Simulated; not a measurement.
**Run report: Ga2W, single-point calculation**

The run: single-point calculation of Ga2W (I4₁/amd, 6 atoms in the cell). Method and program: DFT, PBE, plane waves, PAW, no spin polarisation.

The structure was made by swapping elements on the sites of another compound; it need not be a known phase. Figures and captions count atoms from 1; the log counts them from 0 in places.

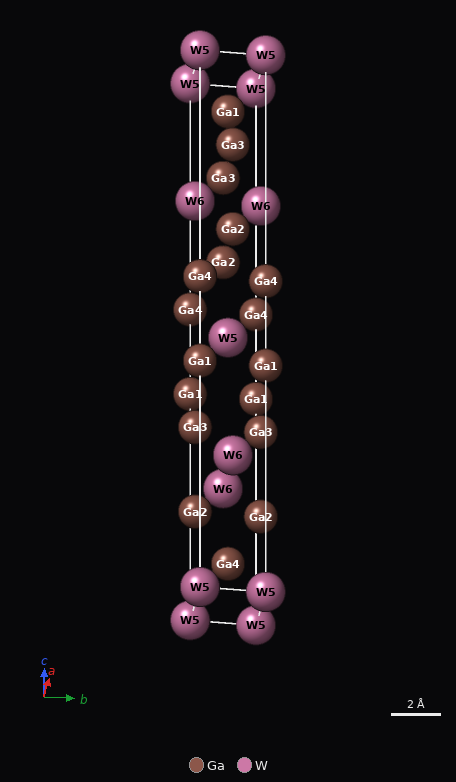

Fig. 1: The structure (spheres-only view of the cell 2 times as large as that of the calculation, set on its symmetry axes, seen at an oblique angle; atoms are numbered from 1 in the order of the input).

Input:
```yaml
crystal:
  lattice:
    - [-1.3816406102, 1.3816406102, 12.9336894276]
    - [1.3816406102, -1.3816406102, 12.9336894276]
    - [1.3816406102, 1.3816406102, -12.9336894276]
  atoms:
    - { symbol: Ga, position: [0.4213247419, 0.4213247419, 0.0] }
    - { symbol: Ga, position: [0.1713247419, 0.6713247419, 0.5] }
    - { symbol: Ga, position: [0.3286752581, 0.8286752581, 0.5] }
    - { symbol: Ga, position: [0.5786752581, 0.5786752581, 0.0] }
    - { symbol: W, position: [0.0, 0.0, 0.0] }
    - { symbol: W, position: [0.75, 0.25, 0.5] }
kpoints:
  mp_grid: { grid: [14, 14, 14] }
hamiltonian:
  xc: pbe
scf:
  occupations: { method: gaussian, width: 0.1 }
  algorithm: density_mixing
  eigensolver: { kind: davidson }
output:
  forces: true
  eigenvalues: true
  stress: true
```

Launched with:
```bash
dft run input.yaml --threads 1 --pin off --max-ram 2560MiB --backend cpu --events-out ev --progress --plain --runs-dir out
```

The program's output:
```
basis.fft_grid_basis auto: the FFT boxes are laid along the combinations [[1, 0, 1], [0, 1, 1], [0, 0, 1]] of the cell's own vectors, 2.763, 2.763 and 13.080 Å long. The dense box has 20×20×90 points. Along the cell's own vectors, as sized, it would have 90×90×90, 20.25 times as many. Of the 16 symmetry operations that the crystal satisfies within crystal.symmetry.tolerance (time reversal apart; of a slab, those that keep its plane) the dense box along the cell's own vectors carries 16, and the one as laid loses 12 of those. basis.fft_grid_basis: typed keeps the cell's own vectors: state it where this run's energies or levels are differenced outside the engine with another run's, or held beside a run that keeps those vectors.
Engine: dft, x86_64-unknown-linux-gnu
Pseudopotentials: kind: paw
Pseudopotential: Ga, paw, valence charge 13, recommended cutoff 420 eV (normal), Ga.paw
Pseudopotential: W, paw, valence charge 14, recommended cutoff 420 eV (normal), W.paw
Functional definition: PBE
  parameter kappa = 0.804
  parameter beta = 0.06672455060314922
  exchange = pbe_x(kappa = kappa, mu = beta*pi^2/3)
  correlation = pbe_c(beta = beta)
Crystal: 6 atoms, lattice volume = 98.758 Å³
Basis set: ecut = 420 eV, 1975 PW (Γ), FFT grids on a1+a3, a2+a3, a3, exchange–correlation on 40×40×180 points (8 copies of the dense FFT grid, shifted against one another)
Bands: 48, of which v1, the nominal top of the filled ones, is band 40 counted from 1 (39 counted from 0)
Symmetry: 16 space group operations
Space group: I41/amd (ITA 141), of the structure as read, at distance tolerance 4.6e-5 Å
k-points: 244 of 2744
Non-local potential: Ga, projectors of the file, l = 0: 2, l = 1: 2, l = 2: 3, l = 3: 1
Non-local potential: W, projectors of the file, l = 0: 3, l = 1: 2, l = 2: 2, l = 3: 1
PAW form: soft (Blöchl's): semilocal exchange-correlation on the pseudo side does not see the compensation charge
PAW one-centre angular grid: Ga, 590 points (default); XC on 64 Gauss nodes
PAW one-centre angular grid: W, 590 points (default); XC on 64 Gauss nodes
Initial density: superposition of atomic densities (neutral atoms: chi_scale 0, normalization atom), corrected by the library's trained network
Initial wavefunctions: pseudopotential atomic-orbital guess
Functional: x = pbe(κ = 0.804, μ = 0.2195149727645171), c = pbe(β = 0.06672455060314922)
SCF iter   1: F=—  HF=-35900.459450 eV  |F-HF|=—  |Δ(HF+E_count)|=         —  Δρ=4.21e-3  dr2=4.69e-2  ethr=1.77e-3  ⟨swp⟩=5.2  Hψ=46944  notcnv=0
preconditioner: auto → Kerker (q_TF=auto, 2.634 Å⁻¹)  [metal: Δε(μ)=0.003 eV  Ē_g=13.109 eV  σ=0.100 eV  W_gap=0.02  n_scr=34 (ndim 8)  ℏωp=29.9 eV  f_vac=0.000  D(μ)=3.07/eV (n_scr^D=16)]
SCF iter   2: F=—  HF=-35900.456559 eV  |F-HF|=—  |Δ(HF+E_count)|=   2.89e-3  Δρ=2.57e-3  dr2=1.95e-2  ethr=5.87e-5  ⟨swp⟩=2.0  Hψ=21573  notcnv=0  defer=3
iter 3 solved again at ethr=8.92e-7 eV; its pass at ethr=2.44e-5 eV (dr2=7.14e-4 eV) is discarded
SCF iter   3: F=—  HF=-35900.455170 eV  |F-HF|=—  |Δ(HF+E_count)|=   1.39e-3  Δρ=7.52e-4  dr2=6.26e-4  ethr=8.92e-7  ⟨swp⟩=3.7  Hψ=50768  notcnv=0  defer=2
eigensolver tolerance schedule: the retry pair's looser diagonalisation over-reported the residual by 0.14 of it (diagonalisation noise at 0.15 of the residual, at the tolerance the schedule requests for it); recorded, not acted on — ethr = c·dr2/N_el stays at c = 1.0e-1
SCF iter   4: F=—  HF=-35900.454509 eV  |F-HF|=—  |Δ(HF+E_count)|=   6.61e-4  Δρ=4.28e-4  dr2=1.75e-4  ethr=7.82e-7  ⟨swp⟩=4.0  Hψ=33363  notcnv=0  defer=2
SCF iter   5: F=—  HF=-35900.454497 eV  |F-HF|=—  |Δ(HF+E_count)|=   1.21e-5  Δρ=1.81e-4  dr2=1.23e-4  ethr=2.19e-7  ⟨swp⟩=3.2  Hψ=24943  notcnv=0
SCF iter   6: F=—  HF=-35900.454488 eV  |F-HF|=—  |Δ(HF+E_count)|=   8.82e-6  Δρ=7.83e-5  dr2=1.62e-5  ethr=1.54e-7  ⟨swp⟩=2.2  Hψ=21603  notcnv=0
SCF iter   7: F=—  HF=-35900.454483 eV  |F-HF|=—  |Δ(HF+E_count)|=   4.45e-6  Δρ=1.44e-5  dr2=3.98e-7  ethr=2.02e-8  ⟨swp⟩=3.4  Hψ=22876  notcnv=0
SCF iter   8: F=-35900.454484 eV  HF=-35900.454484 eV  |F-HF|=5.84e-8  |Δ(HF+E_count)|=   1.71e-7  Δρ=7.89e-6  dr2=4.40e-8  ethr=4.97e-10  ⟨swp⟩=4.0  Hψ=34310  notcnv=0
the search or the solves at the SCF's close seem to have found levels that the self-consistency loop had missed (the run counts 1). By its estimate they hold under 1e-12 electrons; where the run keeps them, the occupations were computed again with them
SCF 1 converged in 8 iterations: F = -35900.454484 eV  dr2 = 4.40e-8
  Residual-converged pass: ⟨swp⟩=3.0  Hψ=23344  notcnv=0  max |occ|·‖R‖ = 6.7e-6 eV (tolerance 6.7e-6 eV)  dr2=4.34e-8  dr2_onsite=3.34e-8  max |Δocc| = 1.4e-8
  greatest PAW one-centre occupation: 1.000 electrons in one spin orbital (limit 2), on the W atom at site 5 (counted from 0), in its partial waves of l = 0
SCF converged after 8 iterations
Free energy (F): -35900.454484 eV
Harris-Foulkes:  -35900.454484 eV  (|F-HF|=5.84e-8)
Internal energy: -35900.438349 eV  (E = F + TS)
E sigma→0 (E₀):  -35900.446416 eV
Entropy (-TS):   -0.016134 eV (-2.689 meV/atom)
Fermi energy:    15.056258 eV
--- Per-component energies (eV) ---
  E_band       = -253.506386
  E_kinetic    = 1363.341955
  E_local      = -8182.628239  (includes V_loc(G=0)·N_el)
  E_nonlocal   = 1699.432628
  E_hartree    = 3733.499959
  E_xc         = -810.520971
  E_vxc        = -710.107510  (∫ρ·V_xc dr)
  E_paw        = -25077.913562  (= ΣΔE_a)
  E_vpaw       = -1890.532575  (= ΣTr[D̂ρ^β])
  E_aug_tail   = -0.000525  (compensation charges beyond the density's cutoff)
  E_ewald      = -8625.649593
  E_smearing   = -0.016134  (= −TS)
  E_closure    = 0.000000  (closes the sum)
  Σ components = -35900.454484   (vs F -35900.454484, Δ=0.00e0)
--- Forces (eV/Å), atoms counted from 1 ---
  atom   1  Ga     0.00000000     0.00000000    -0.00130581
  atom   2  Ga     0.00000000     0.00000000    -0.00130581
  atom   3  Ga     0.00000000     0.00000000     0.00130581
  atom   4  Ga     0.00000000     0.00000000     0.00130581
  atom   5  W      0.00000000    -0.00000000     0.00000000
  atom   6  W      0.00000000    -0.00000000     0.00000000
  max |Σ_I F_I| component: 1.08e-18 eV/Å
--- Stress (GPa, compression-positive) ---
       -0.000116       0.000000      -0.000000
        0.000000      -0.000116      -0.000000
        0.000000       0.000000      -0.004780
  P = ⅓ Tr σ = -0.0017 GPa (-0.017 kbar)
--- Band table (eV; the first three rows and the last of 244) ---
  k-point 0: bands = ["-59.2308", "-59.2308", "-23.5315", "-23.5315", "-23.0911", "-23.0911", "-23.0911", "-23.0911", "-0.2176", "-0.2155", "-0.2129", "-0.2104", "-0.0204", "-0.0173", "-0.0002", "0.0004", "0.1026", "0.1026", "0.1513", "0.1513", "0.2387", "0.2387", "0.2426", "0.2432", "0.2620", "0.2626", "0.2751", "0.2751", "3.4918", "4.4269", "4.6497", "7.0006", "8.0147", "10.4603", "11.2072", "11.2073", "12.3908", "12.8988", "16.2314", "16.2314", "16.2336", "16.2336", "17.2402", "18.5728", "18.5729", "19.0138", "23.0413", "23.0413"]
  k-point 1: bands = ["-59.2255", "-59.2255", "-23.5218", "-23.5218", "-23.1328", "-23.1328", "-23.1286", "-23.1286", "-0.1929", "-0.1916", "-0.1880", "-0.1862", "-0.0077", "-0.0045", "0.0107", "0.0123", "0.0986", "0.1023", "0.1396", "0.1428", "0.2210", "0.2221", "0.2361", "0.2393", "0.2488", "0.2490", "0.2624", "0.2667", "3.7183", "4.6058", "4.9103", "7.1155", "8.3099", "10.7096", "11.4265", "11.4265", "12.3165", "13.0564", "15.8845", "15.8889", "15.9359", "16.4957", "17.2768", "18.0753", "18.0754", "19.5797", "21.8726", "21.9224"]
  k-point 2: bands = ["-59.2106", "-59.2106", "-23.4948", "-23.4948", "-23.2460", "-23.2460", "-23.2326", "-23.2325", "-0.1237", "-0.1231", "-0.1172", "-0.1170", "0.0128", "0.0225", "0.0279", "0.0366", "0.1040", "0.1087", "0.1151", "0.1187", "0.1775", "0.1825", "0.2091", "0.2105", "0.2131", "0.2202", "0.2343", "0.2460", "4.3854", "5.1405", "5.6566", "7.4656", "9.1535", "11.4252", "12.0602", "12.0619", "12.2220", "13.4842", "15.0147", "15.0271", "15.5440", "16.7613", "16.7697", "17.1270", "17.3209", "19.5910", "20.1397", "20.6644"]
  k-point 243: bands = ["-59.2308", "-59.2308", "-23.5315", "-23.5315", "-23.0911", "-23.0911", "-23.0911", "-23.0911", "-0.2176", "-0.2176", "-0.2105", "-0.2105", "-0.0190", "-0.0190", "0.0001", "0.0001", "0.1025", "0.1025", "0.1516", "0.1516", "0.2382", "0.2382", "0.2429", "0.2429", "0.2623", "0.2623", "0.2753", "0.2753", "3.7535", "3.7535", "5.7814", "5.7814", "9.3905", "9.3905", "11.2072", "11.2072", "12.7294", "12.7294", "16.2069", "16.2069", "16.2587", "16.2587", "18.0397", "18.0397", "18.5729", "18.5729", "22.6436", "22.6436"]
```

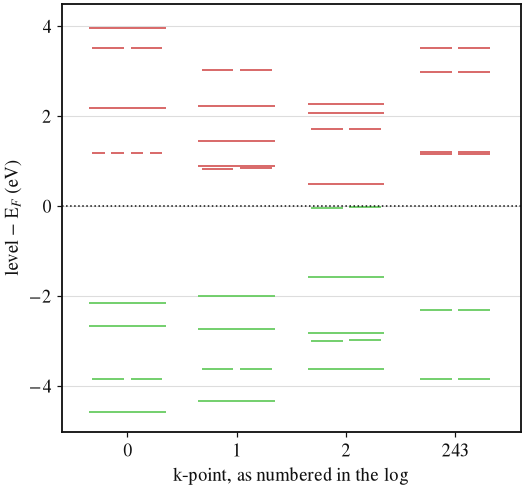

Fig. 2: Kohn–Sham levels near the Fermi level (dotted) at the few k-points that the log prints; levels within 0.02 eV of each other stand side by side. The system is metallic on the full mesh.

Summary:

```tsv
quantity	value
outcome	converged
space group (tolerance 0.01 Å)	I4₁/amd (141)
electrons treated	80
free energy	−35900.4545 eV
Fermi energy	15.056 eV
gap on the k-point mesh	none (metallic)
pressure	0.00 GPa
largest force (length of the vector)	0.001 eV/Å
hardware	1 thread of Intel Xeon (Granite Rapids), 192 GiB of memory available, shared host
wall time	48 s
peak memory	0.85 GiB
```

Remarks:

Settings chosen away from the usual ones: scf.algorithm set to density_mixing; scf.eigensolver.kind set to davidson; basis.ecutwfc removed. Spin–orbit coupling is left out, which matters for W.
